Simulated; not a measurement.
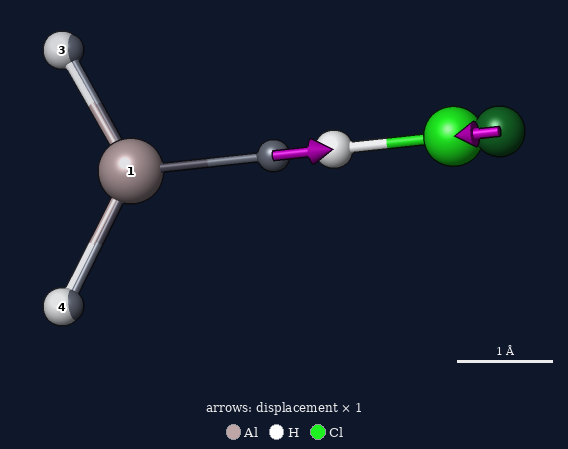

This is a relaxation of AlH3Cl (multiplicity 2). The starting structure is drawn faded, the final one solid; purple arrows show the displacements, at their true length. The two geometries are superimposed by the best rigid fit.

A ball-and-stick model, seen at a tilt.

The run was meant to prepare an end point of a later path (reaction) calculation, from a guessed geometry; whether the relaxed structure still is that end point isn't judged here.

Computed with an electronic-structure code, UKS PBE-D4/def2-TZVP.

Input file:
```yaml
crystal:
  periodic: [false, false, false]
  atoms:
    - { symbol: Al, position_ang: [0.0, 0.0, -0.095431] }
    - { symbol: H, position_ang: [0.0, 0.0, 1.481331] }
    - { symbol: H, position_ang: [1.402405, 0.0, -0.845648] }
    - { symbol: H, position_ang: [-1.402405, 0.0, -0.845648] }
    - { symbol: Cl, position_ang: [0.0, 0.0, 4.035396] }
magnetization:
  spin_polarized: true
  initial_magnetization: 1
basis:
  gaussian: { orbitals: def2-TZVP }
hamiltonian:
  xc: pbe
  dispersion: d4
relax:
  f_tol: 0.03
  max_steps: 50
```

Run as
```bash
dft run input.yaml --threads 4 --pin off --max-ram 5120MiB --backend cpu --events-out ev --progress --plain --runs-dir out
```

Q: What happened in the run?

A: The energy falls by 82.5 kJ/mol in 9 accepted moves (10 points after the start). The largest force component goes from 0.99 to 0.0034 eV/Å. The line search rejected the trial step at point 6 of the run, counted from 0. H2 moves most after the best rigid fit: 0.68 Å. Largest moves by element: H 0.68 Å, Cl 0.52 Å, Al 0.04 Å. Some distances before and after: H2–Cl5 2.554 → 1.352 Å, Al1–H2 1.577 → 2.294 Å, Al1–H3 1.590 → 1.605 Å. New bonds form, among them: H2–Cl5 (2.55 → 1.35 Å). Bonds break, among them: Al1–H2 (1.58 → 2.29 Å).

Limits of the set-up: the start holds two separate molecules, 2.6 Å apart at their closest, whose relative position is a soft coordinate.

The PBE-D4/def2-TZVP relaxation behind this (5 atoms in its input) took 5.1 s on 4 threads of AMD EPYC 9R45 (Zen 5), with a peak memory of 0.19 GiB. The host was shared, so the time is rough. The program was a development build.
